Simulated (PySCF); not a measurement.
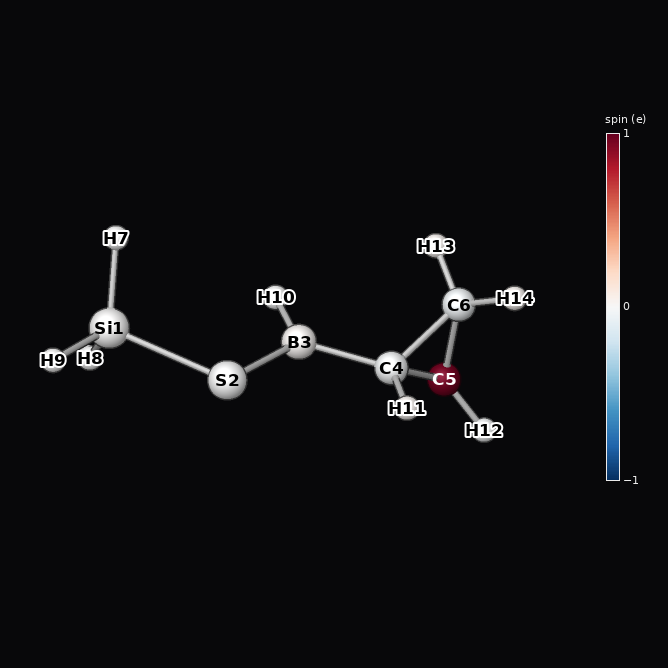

Atoms are coloured by their Mulliken spin populations. State: neutral, doublet. Computed geometry: GFN2-xTB optimisation. No frequency run is at hand to confirm it as a minimum. Level of theory: UKS B3LYP, pcH-1 on B C H S Si, non-relativistic (PySCF 2.14.0).

Give the Mulliken spin populations atom by atom.

| atom | value (e) |
| --- | --- |
| Si1 | 0.00 |
| S2 | 0.00 |
| B3 | 0.02 |
| C4 | −0.02 |
| C5 | 0.97 |
| C6 | −0.04 |
| H7 | 0.00 |
| H8 | 0.00 |
| H9 | 0.00 |
| H10 | 0.00 |
| H11 | 0.03 |
| H12 | −0.02 |
| H13 | 0.03 |
| H14 | 0.02 |

Mulliken values depend strongly on the basis set. The geometry is semi-empirical. Around B, Si such bond lengths and angles can be off by a tenth of an ångström or more and by several degrees, and values that hang on the shape move with them.

Time and hardware: the PySCF run behind this (14 atoms in its input) took 85 s of wall time on one thread of Intel Xeon at 2.7 GHz, with a peak memory of 0.94 GiB. The host was shared, so the time is rough.
